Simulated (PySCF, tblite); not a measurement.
# C₇H₅ClO₂: Lewis adducts, NMR shifts, part 2 of 3

tblite 0.8.0 and PySCF 2.14.0. Atoms count from 0. The steps go on from the part before.

## 9. Single point (C₇H₆ClO₂−): wB97X-D3(BJ)/ma-def2-SVP

Geometry: PBE0-D3(BJ)/ma-def2-SVP.

Job settings and geometry (Å):

```
{"job": {"kind": "sp", "xc": "wB97X", "basis": "ma-def2-SVP", "d3": "d3bj", "grid": 2}, "charge": -1, "multiplicity": 1}
O      2.863869     0.566884    -0.724016
C      2.206193    -0.369840    -0.113120
O      2.582634    -0.492311     1.316359
C      0.669502    -0.184258    -0.121198
C     -0.197958    -1.020143     0.587934
C     -1.580145    -0.834706     0.543876
C     -2.091872     0.205017    -0.230304
Cl    -3.833565     0.446349    -0.299819
C     -1.254865     1.052865    -0.949862
C      0.124393     0.846506    -0.885923
H      3.112861     0.310823     1.398205
H      0.224678    -1.821722     1.200937
H     -2.258167    -1.481391     1.105750
H     -1.681286     1.860694    -1.549576
H      0.844730     1.476812    -1.418369
H      2.376860    -1.424438    -0.498183
```

Standard output:

```text
coarse grid: 15120 points
cycle   1  E = -880.4012771567  dE =  1.997e+00  |g| = 1.053e+00  |ddm| = 1.065e+01
cycle   2  E = -880.3096992254  dE =  9.158e-02  |g| = 1.323e+00  |ddm| = 2.576e+01
cycle   3  E = -880.6471663132  dE = -3.375e-01  |g| = 1.336e-01  |ddm| = 2.101e+01
cycle   4  E = -880.6498786430  dE = -2.712e-03  |g| = 7.889e-02  |ddm| = 8.556e-01
cycle   5  E = -880.6511683494  dE = -1.290e-03  |g| = 1.350e-02  |ddm| = 5.782e-01
cycle   6  E = -880.6512228146  dE = -5.447e-05  |g| = 3.980e-03  |ddm| = 2.026e-01
cycle   7  E = -880.6512297077  dE = -6.893e-06  |g| = 1.247e-03  |ddm| = 7.340e-02
final grid: 144856 points
cycle   8  E = -880.7664908966  dE = -2.696e-05  |g| = 6.545e-03  |ddm| = 1.628e-01
cycle   9  E = -880.7664904297  dE =  4.669e-07  |g| = 7.083e-03  |ddm| = 5.191e-02
cycle  10  E = -880.7664993898  dE = -8.960e-06  |g| = 4.335e-04  |ddm| = 3.211e-02
cycle  11  E = -880.7664994453  dE = -5.552e-08  |g| = 2.357e-04  |ddm| = 4.499e-03
cycle  12  E = -880.7664994642  dE = -1.891e-08  |g| = 1.185e-04  |ddm| = 3.853e-03
cycle  13  E = -880.7664994687  dE = -4.459e-09  |g| = 2.695e-05  |ddm| = 1.242e-03
converged SCF energy = -880.7664994687
```

Run time: 19 s. Hardware: 1 thread of Intel Xeon Platinum 8488C, shared host; peak memory 1 GiB.

## 10. Relaxing the molecule with GFN2-xTB

This step treats C₈H₈ClO₂−, `C[C@]([O-])(O)c1ccc(Cl)cc1`.

Job settings and geometry (Å):

```
{"job": {"kind": "relax", "xc": "GFN2-xTB", "basis": "xTB"}, "charge": -1, "multiplicity": 1}
O      2.909400     0.597400    -0.538500
C      2.119100    -0.046000     0.107600
O      2.571300    -0.923200     1.071000
C      0.649800     0.014900    -0.009300
C     -0.193600    -0.808300     0.797700
C     -1.582500    -0.715600     0.636100
C     -2.101500     0.194000    -0.288300
Cl    -3.810900     0.316000    -0.450800
C     -1.267300     0.990500    -1.060400
C      0.092000     0.895000    -0.904400
H      3.514200    -0.873800     1.069900
H      0.231400    -1.512000     1.503700
H     -2.249300    -1.334200     1.260400
H     -1.706800     1.693600    -1.783300
H      0.768100     1.533700    -1.505000
C      2.281300    -1.215200    -0.835300
H      3.365700    -1.401400    -1.057400
H      1.833400    -2.154800    -0.440000
H      1.778600    -0.972100    -1.808600
```

Standard output:

```text
step      E/eV     max force
  0    -924.05141   10.387
  1    -925.89171    5.591
  2    -926.59302    2.977
  3    -926.97609    1.470
  4    -927.10665    1.355
  5    -927.23867    1.315
  6    -927.32918    0.578
  7    -927.36263    0.492
  8    -927.38860    0.439
  9    -927.40042    0.356
 10    -927.40799    0.244
 11    -927.41372    0.211
 12    -927.41987    0.245
 13    -927.42774    0.256
 14    -927.43605    0.250
 15    -927.44230    0.172
 16    -927.44643    0.161
 17    -927.45055    0.176
 18    -927.45603    0.224
 19    -927.46278    0.298
 20    -927.47028    0.292
 21    -927.47790    0.215
 22    -927.48462    0.218
 23    -927.48677    0.452
 24    -927.48511    0.645
 25    -927.49231    0.087
 26    -927.49356    0.086
 27    -927.49694    0.255
 28    -927.49842    0.095
 29    -927.50081    0.094
 30    -927.50321    0.095
 31    -927.50486    0.082
 32    -927.50612    0.079
 33    -927.50785    0.139
 34    -927.50879    0.164
 35    -927.51059    0.125
 36    -927.51261    0.189
 37    -927.51482    0.118
 38    -927.51628    0.141
 39    -927.51785    0.126
 40    -927.51872    0.092
 41    -927.51941    0.098
 42    -927.52001    0.043
 43    -927.52071    0.040
 44    -927.52104    0.049
 45    -927.52147    0.046
 46    -927.52182    0.035
 47    -927.52211    0.039
 48    -927.52236    0.034
 49    -927.52261    0.038
 50    -927.52290    0.038
 51    -927.52322    0.054
 52    -927.52353    0.048
 53    -927.52381    0.047
 54    -927.52413    0.070
 55    -927.52460    0.090
 56    -927.52530    0.100
 57    -927.52613    0.080
 58    -927.52681    0.052
 59    -927.52723    0.049
 60    -927.52757    0.062
 61    -927.52795    0.067
 62    -927.52829    0.050
 63    -927.52854    0.039
 64    -927.52871    0.033
 65    -927.52884    0.036
 66    -927.52894    0.021
 67    -927.52899    0.019
 68    -927.52903    0.017
 69    -927.52908    0.023
 70    -927.52913    0.021
 71    -927.52918    0.019
 72    -927.52921    0.019
 73    -927.52924    0.017
 74    -927.52926    0.014
 75    -927.52928    0.011
 76    -927.52930    0.009
```

Relaxation path: (not every step is listed)

```tsv
step	energy from step 0 (eV)	largest force (eV/Å)
0	0.0000	10.3874
1	-1.8403	5.5907
2	-2.5416	2.9775
3	-2.9247	1.4699
4	-3.0552	1.3548
5	-3.1873	1.3151
6	-3.2778	0.5777
7	-3.3112	0.4920
8	-3.3372	0.4392
14	-3.3846	0.2501
20	-3.4189	0.2925
26	-3.4421	0.0855
32	-3.4547	0.0794
38	-3.4649	0.1415
44	-3.4696	0.0491
50	-3.4715	0.0377
56	-3.4739	0.1003
62	-3.4769	0.0496
68	-3.4776	0.0166
71	-3.4778	0.0193
72	-3.4778	0.0193
73	-3.4778	0.0168
74	-3.4778	0.0137
75	-3.4779	0.0108
76	-3.4779	0.0094
```

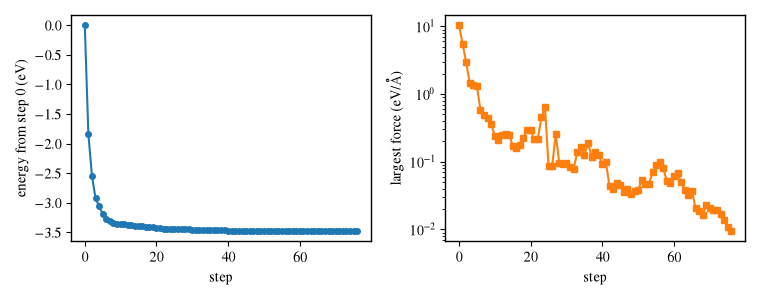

Energy and force, step by step.

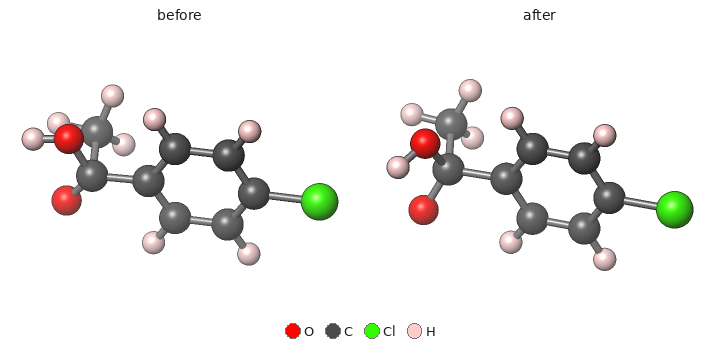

Before and after, at one scale.

Close pairs (by a distance rule), those that changed most:

```tsv
bond	before (Å)	after (Å)	change (Å)
C1–O2	1.379	1.500	+0.121
C1–C3	1.475	1.560	+0.085
O0–C1	1.207	1.281	+0.074
C1–C15	1.511	1.577	+0.066
C3–C4	1.428	1.387	-0.041
C15–H16	1.122	1.087	-0.035
C15–H18	1.122	1.088	-0.034
C9–H14	1.107	1.080	-0.027
```

The end geometry stands in the next job.

## 11. Vibrational analysis with GFN2-xTB

Job settings and geometry (Å):

```
{"job": {"kind": "ir", "xc": "GFN2-xTB", "basis": "xTB"}, "charge": -1, "multiplicity": 1}
O      2.839897     0.805824    -0.364796
C      2.183860    -0.264373    -0.110467
O      2.527499    -0.838886     1.231897
C      0.633389    -0.091850    -0.090724
C     -0.203068    -0.861733     0.703948
C     -1.576232    -0.683515     0.674307
C     -2.105976     0.267431    -0.177101
Cl    -3.838923     0.487874    -0.234069
C     -1.298756     1.051803    -0.979929
C      0.071056     0.867741    -0.920258
H      3.125329    -0.175244     1.590802
H      0.235006    -1.595660     1.363021
H     -2.230359    -1.272301     1.303114
H     -1.736564     1.795349    -1.631765
H      0.744936     1.477818    -1.503654
C      2.412224    -1.470414    -1.100447
H      3.478532    -1.677564    -1.144589
H      1.880519    -2.353413    -0.753009
H      2.060206    -1.190439    -2.091252
```

Standard output:

```text
mode    cm-1     km/mol
  1      33.5      1.11
  2      60.8      1.52
  3     134.7      2.44
  4     168.1      4.65
  5     176.7      2.35
  6     230.9     88.39
  7     249.7      9.96
  8     271.8      5.41
  9     330.2      3.05
 10     345.7      4.43
 11     350.2      1.17
 12     441.0      4.74
 13     449.2     14.89
 14     480.3      6.14
 15     536.2      3.74
 16     593.4      5.96
 17     597.7      7.86
 18     674.6      2.70
 19     719.1     40.65
 20     760.2    192.29
 21     792.0     80.29
 22     858.6      2.20
 23     870.2     64.56
 24     905.9      0.43
 25     921.5      0.95
 26     975.5     57.35
 27    1007.6     79.49
 28    1037.7    144.19
 29    1094.2      2.43
 30    1109.3     30.90
 31    1113.7      7.82
 32    1143.4      7.77
 33    1178.6      0.06
 34    1250.5      3.42
 35    1327.5      0.56
 36    1330.0      2.61
 37    1367.3    450.62
 38    1395.3      9.41
 39    1446.0     28.05
 40    1484.0      3.73
 41    1494.4      1.13
 42    1562.1      4.67
 43    1585.4      5.51
 44    3003.1     56.07
 45    3008.6     69.60
 46    3023.6     83.32
 47    3055.1     42.48
 48    3059.6     49.16
 49    3086.2     14.46
 50    3095.2     22.86
 51    3575.5      7.29
ZPE 357.456  H(298)-E 389.294  G(298)-E 261.835 kJ/mol  S 427.50 J/(mol K)
```

Which atoms move in the most intense modes:

```tsv
cm⁻¹	km/mol	atoms
231	88.4	H10 81 %
760	192.3	C1 37 %
792	80.3	H12 18 %, H13 16 %, H11 11 %, H14 10 %
1008	79.5	H17 27 %, H18 24 %, C1 19 %, C15 19 %
1038	144.2	C1 27 %, H16 26 %, C15 14 %
1367	450.6	C1 55 %, O0 28 %, H10 11 %
3009	69.6	H18 91 %
3024	83.3	H16 93 %
```

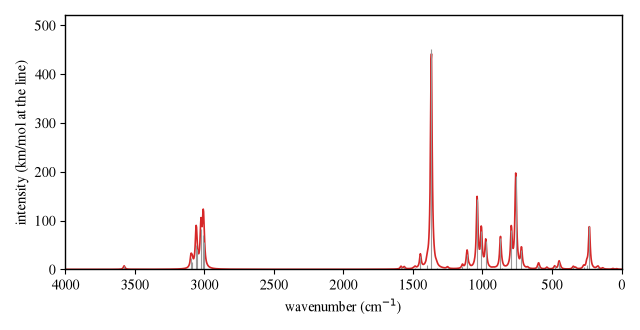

The infrared spectrum from these modes, unscaled. Lines are broadened to a width of 14 cm⁻¹ (Lorentzian).

## 12. Optimising the geometry at PBE0-D3(BJ)/ma-def2-SVP

This step treats C₈H₈ClO₂−, `C[C@]([O-])(O)c1ccc(Cl)cc1`.

Settings changed since step 11:

```diff
@@ -1,2 +1,2 @@
-{"job": {"kind": "ir", "xc": "GFN2-xTB", "basis": "xTB"}, "charge": -1, "multiplicity": 1}
+{"job": {"xc": "PBE0", "basis": "ma-def2-SVP", "d3": "d3bj", "grid": 1, "kind": "geom"}, "charge": -1, "multiplicity": 1}
 O      2.839897     0.805824    -0.364796
```

Standard output:

```text
step   0  E = -919.23753974  max force = 0.019351
step   1  E = -919.24067032  max force = 0.005498
step   2  E = -919.24075097  max force = 0.002332
step   3  E = -919.24089385  max force = 0.001237
step   4  E = -919.24093244  max force = 0.000533
step   5  E = -919.24096263  max force = 0.000687
step   6  E = -919.24095622  max force = 0.000198
step   7  E = -919.24096732  max force = 0.000223
optimisation converged
```

Run time: 3.9 min. Hardware: 1 thread of Intel Xeon Platinum 8488C, shared host; peak memory 1.3 GiB.

Relaxation path:

```tsv
step	energy from step 0 (eV)	largest force component (eV/Å)
0	0.0000	0.9951
1	-0.0852	0.2827
2	-0.0874	0.1199
3	-0.0913	0.0636
4	-0.0923	0.0274
5	-0.0931	0.0353
6	-0.0930	0.0102
7	-0.0933	0.0115
```

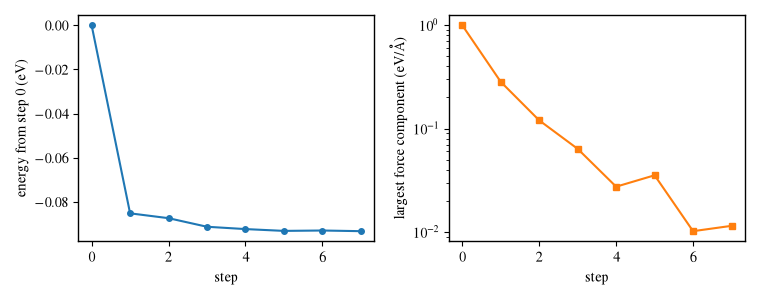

Energy and force, step by step.

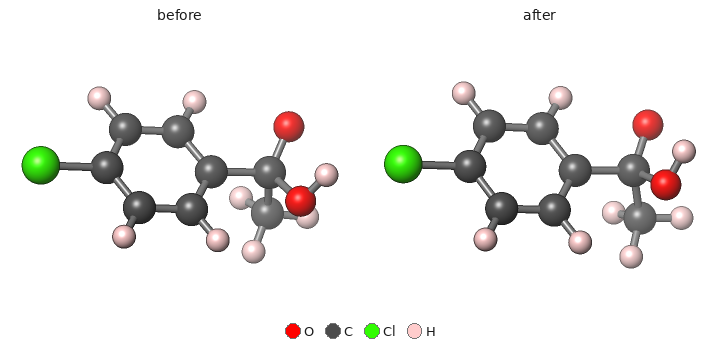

Before and after, at one scale.

Close pairs (by a distance rule), those that changed most:

```tsv
bond	before (Å)	after (Å)	change (Å)
C1–C15	1.577	1.550	-0.027
O0–C1	1.281	1.303	+0.022
C15–H17	1.088	1.104	+0.016
C9–H14	1.080	1.095	+0.015
C4–H11	1.079	1.093	+0.014
C15–H16	1.087	1.101	+0.014
C15–H18	1.088	1.102	+0.014
C8–C9	1.383	1.396	+0.012
```

The next job starts from the end point, and lists it.

```tsv
at the end point	value
point group (found at 0.08 Å tolerance)	C1
rotational constants (GHz, main isotopes)	2.738, 0.459, 0.427
```

## 13. Single point (C8H8ClO2−): wB97X-D3(BJ)/ma-def2-SVP

Geometry: PBE0-D3(BJ)/ma-def2-SVP.

Job settings and geometry (Å):

```
{"job": {"kind": "sp", "xc": "wB97X", "basis": "ma-def2-SVP", "d3": "d3bj", "grid": 2}, "charge": -1, "multiplicity": 1}
O      2.776143     0.768397    -0.682067
C      2.164420    -0.260226    -0.166472
O      2.529816    -0.456786     1.262476
C      0.615855    -0.106774    -0.156121
C     -0.236032    -0.932575     0.584299
C     -1.620828    -0.763226     0.551847
C     -2.153569     0.253034    -0.237983
Cl    -3.898151     0.475475    -0.290678
C     -1.333205     1.096685    -0.981253
C      0.048536     0.906482    -0.929315
H      3.006141     0.370779     1.403261
H      0.199700    -1.710457     1.217032
H     -2.283859    -1.405168     1.136587
H     -1.773898     1.893223    -1.585772
H      0.754817     1.545287    -1.470033
C      2.509180    -1.610571    -0.844533
H      3.605101    -1.712883    -0.827931
H      2.058194    -2.480895    -0.337368
H      2.169073    -1.589829    -1.892131
```

Standard output:

```text
coarse grid: 17448 points
cycle   1  E = -919.7045486194  dE =  2.128e+00  |g| = 1.072e+00  |ddm| = 1.109e+01
cycle   2  E = -919.6230036249  dE =  8.154e-02  |g| = 1.325e+00  |ddm| = 2.204e+01
cycle   3  E = -919.9606591951  dE = -3.377e-01  |g| = 1.303e-01  |ddm| = 1.844e+01
cycle   4  E = -919.9632559680  dE = -2.597e-03  |g| = 7.749e-02  |ddm| = 9.452e-01
cycle   5  E = -919.9644875143  dE = -1.232e-03  |g| = 1.529e-02  |ddm| = 4.801e-01
cycle   6  E = -919.9645486143  dE = -6.110e-05  |g| = 4.145e-03  |ddm| = 1.330e-01
cycle   7  E = -919.9645557378  dE = -7.123e-06  |g| = 1.187e-03  |ddm| = 5.118e-02
final grid: 166808 points
cycle   8  E = -920.0848000072  dE = -3.150e-05  |g| = 6.651e-03  |ddm| = 1.988e-01
cycle   9  E = -920.0847995390  dE =  4.682e-07  |g| = 7.195e-03  |ddm| = 4.897e-02
cycle  10  E = -920.0848088067  dE = -9.268e-06  |g| = 4.454e-04  |ddm| = 2.570e-02
cycle  11  E = -920.0848088634  dE = -5.672e-08  |g| = 2.400e-04  |ddm| = 3.389e-03
cycle  12  E = -920.0848088818  dE = -1.839e-08  |g| = 1.175e-04  |ddm| = 2.761e-03
cycle  13  E = -920.0848088859  dE = -4.116e-09  |g| = 2.625e-05  |ddm| = 8.508e-04
converged SCF energy = -920.0848088859
```

It took 27 s on 1 thread of Intel Xeon Platinum 8488C, shared host; peak memory 1.1 GiB.

## 14. Lewis adducts: wB97X-D3(BJ)/ma-def2-SVP

This step combines the energies above: geometries from PBE0-D3(BJ)/ma-def2-SVP, zero-point and thermal terms from GFN2-xTB.

Job settings and geometry (Å):

```
{"job": {"kind": "la", "atoms": [1], "partners": ["H-", "CH3-"], "geom": {"xc": "PBE0", "basis": "ma-def2-SVP", "d3": "d3bj", "grid": 1}, "level": {"xc": "wB97X", "basis": "ma-def2-SVP", "d3": "d3bj"}}, "charge": 0, "multiplicity": 1}
O      2.893145     0.603486    -0.533258
C      2.129865    -0.054620     0.130590
O      2.553855    -0.915544     1.067801
C      0.652292     0.000255     0.011342
C     -0.190404    -0.804502     0.786388
C     -1.571467    -0.713924     0.644878
C     -2.101876     0.188214    -0.277331
Cl    -3.822312     0.306950    -0.455786
C     -1.276284     0.997367    -1.059212
C      0.101385     0.897644    -0.909708
H      3.521114    -0.869827     1.076791
H      0.239852    -1.505246     1.503869
H     -2.238129    -1.336505     1.243770
H     -1.714270     1.695490    -1.774430
H      0.775607     1.516769    -1.505541
```

Output (the driver's rows laid out field by field):

```text
Lewis adducts, wB97X-D3(BJ)/ma-def2-SVP // PBE0-D3(BJ)/ma-def2-SVP

row 1
  formula                 C7H6ClO2
  charge                  -1
  multiplicity            1
  smiles                  [O-][C@@H](O)c1ccc(Cl)cc1
  kept                    yes
  pieces                  1
  point_group             C1
  partner                 H-
  start_atom              1
  bound_to                1 C 1.136
  nearest                 1 C 1.136
  parent_bonds_kept       yes
  electronic              191.79
  enthalpy                177.85
  free_energy             150.38
  partner_charge          0.027

row 2
  formula                 C8H8ClO2
  charge                  -1
  multiplicity            1
  smiles                  C[C@]([O-])(O)c1ccc(Cl)cc1
  kept                    yes
  pieces                  1
  point_group             C1
  partner                 CH3-
  start_atom              1
  bound_to                1 C 1.55
  nearest                 1 C 1.55
  parent_bonds_kept       yes
  electronic              265.7
  enthalpy                248.36
  free_energy             203.64
  partner_charge          -0.086
```

Run time: 7.8 min. Hardware: 1 thread of Intel Xeon Platinum 8488C, shared host; peak memory 0.4 GiB.

Some single points behind these values are not shown above.

Energy given off on binding (kJ/mol, gas phase, 298 K for the thermal columns):

```tsv
partner	nearest atom	electronic	enthalpy	free energy
H-	C1, 1.14 Å	191.8	177.8	150.4
CH3-	C1, 1.55 Å	265.7	248.4	203.6
```

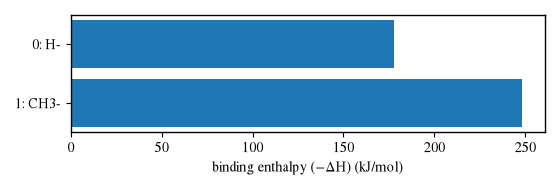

Energy given off on binding, as enthalpies.

## 15. NMR shifts: GIAO PBE0/pcSseg-1

Settings changed since step 14:

```diff
@@ -1,2 +1,2 @@
-{"job": {"kind": "la", "atoms": [1], "partners": ["H-", "CH3-"], "geom": {"xc": "PBE0", "basis": "ma-def2-SVP", "d3": "d3bj", "grid": 1}, "level": {"xc": "wB97X", "basis": "ma-def2-SVP", "d3": "d3bj"}}, "charge": 0, "multiplicity": 1}
+{"job": {"kind": "nmr", "xc": "PBE0", "basis": "pcSseg-1", "pop": false}, "charge": 0, "multiplicity": 1}
 O      2.893145     0.603486    -0.533258
```

Level: GIAO PBE0/pcSseg-1 NMR shielding, non-relativistic, gas phase.

Standard output:

```text
coarse grid: 14504 points
cycle   1  E = -879.4972862689  dE =  1.946e+00  |g| = 9.273e-01  |ddm| = 4.073e+00
cycle   2  E = -879.1599362516  dE =  3.374e-01  |g| = 1.633e+00  |ddm| = 2.499e+00
cycle   3  E = -879.6442896908  dE = -4.844e-01  |g| = 2.974e-01  |ddm| = 1.871e+00
cycle   4  E = -879.6599964600  dE = -1.571e-02  |g| = 8.308e-02  |ddm| = 2.917e-01
cycle   5  E = -879.6611205380  dE = -1.124e-03  |g| = 2.292e-02  |ddm| = 7.589e-02
cycle   6  E = -879.6612367162  dE = -1.162e-04  |g| = 8.348e-03  |ddm| = 3.457e-02
cycle   7  E = -879.6612531706  dE = -1.645e-05  |g| = 2.666e-03  |ddm| = 1.059e-02
cycle   8  E = -879.6612547137  dE = -1.543e-06  |g| = 8.138e-04  |ddm| = 3.146e-03
final grid: 139480 points
cycle   9  E = -879.7390626924  dE = -2.378e-05  |g| = 1.182e-02  |ddm| = 5.147e-02
cycle  10  E = -879.7390179568  dE =  4.474e-05  |g| = 1.932e-02  |ddm| = 3.021e-02
cycle  11  E = -879.7390889086  dE = -7.095e-05  |g| = 2.813e-03  |ddm| = 1.952e-02
cycle  12  E = -879.7390903387  dE = -1.430e-06  |g| = 6.502e-04  |ddm| = 2.688e-03
cycle  13  E = -879.7390904096  dE = -7.091e-08  |g| = 1.186e-04  |ddm| = 5.691e-04
cycle  14  E = -879.7390904124  dE = -2.782e-09  |g| = 4.609e-05  |ddm| = 1.513e-04
cycle  15  E = -879.7390904129  dE = -4.839e-10  |g| = 1.360e-05  |ddm| = 5.714e-05
converged SCF energy = -879.7390904129

GIAO shielding tensors (ppm)
atom      isotropic    diamagn.    paramagn.     s11        s22        s33       span
  0 O      -77.460     402.219    -479.679   -297.741   -219.958    285.319    583.060
  1 C       16.218     245.786    -229.569    -82.386     56.236     74.802    157.188
  2 O      134.805     390.394    -255.589    -12.346    161.633    255.128    267.473
  3 C       54.562     259.631    -205.070    -39.635     40.571    162.749    202.385
  4 C       47.284     249.410    -202.127    -53.834     23.636    172.049    225.883
  5 C       50.327     250.315    -199.988    -47.278     42.355    155.905    203.183
  6 C       32.312     255.032    -222.721    -67.628     41.776    122.787    190.415
  7 Cl     687.166    1144.362    -457.195    506.979    579.323    975.197    468.217
  8 C       49.798     250.392    -200.594    -47.776     41.381    155.790    203.567
  9 C       45.001     249.304    -204.303    -62.325     22.574    174.756    237.081
 10 H       25.381      28.239      -2.859     20.882     21.697     33.563     12.681
 11 H       23.098      30.922      -7.824     18.567     22.909     27.818      9.251
 12 H       23.767      29.641      -5.873     19.361     23.468     28.473      9.111
 13 H       23.703      29.681      -5.978     19.275     23.427     28.407      9.132
 14 H       22.859      31.292      -8.433     18.539     22.792     27.246      8.707
```

Run time: 30 s. Hardware: 1 thread of Intel Xeon Platinum 8488C, shared host; peak memory 1.1 GiB.

No reference compound was run at this level, so shieldings alone are listed. Atoms listed in one row are averaged.

```tsv
atoms	environment	σ (ppm)
C1	carboxylic acid carbon	16.2
C6	aromatic carbon bearing chlorine	32.3
C4, C9	aromatic CH	46.1
C5, C8	aromatic CH	50.1
C3	substituted aromatic carbon	54.6
H11, H14	hydrogen on an aromatic CH	22.98
H12, H13	hydrogen on an aromatic CH	23.74
H10	hydrogen on an acid hydroxyl oxygen	25.38
O0	carbonyl oxygen	-77.5
O2	acid hydroxyl oxygen	134.8
Cl7	chlorine bonded to C	687
```

Ring of atoms C3, C4, C5, C6, C8, C9: NICS(0) -8.8, NICS(1) -10.9, NICS(1)zz -25.9 ppm (means of both faces).

(Part 2 of 3 ends here.)
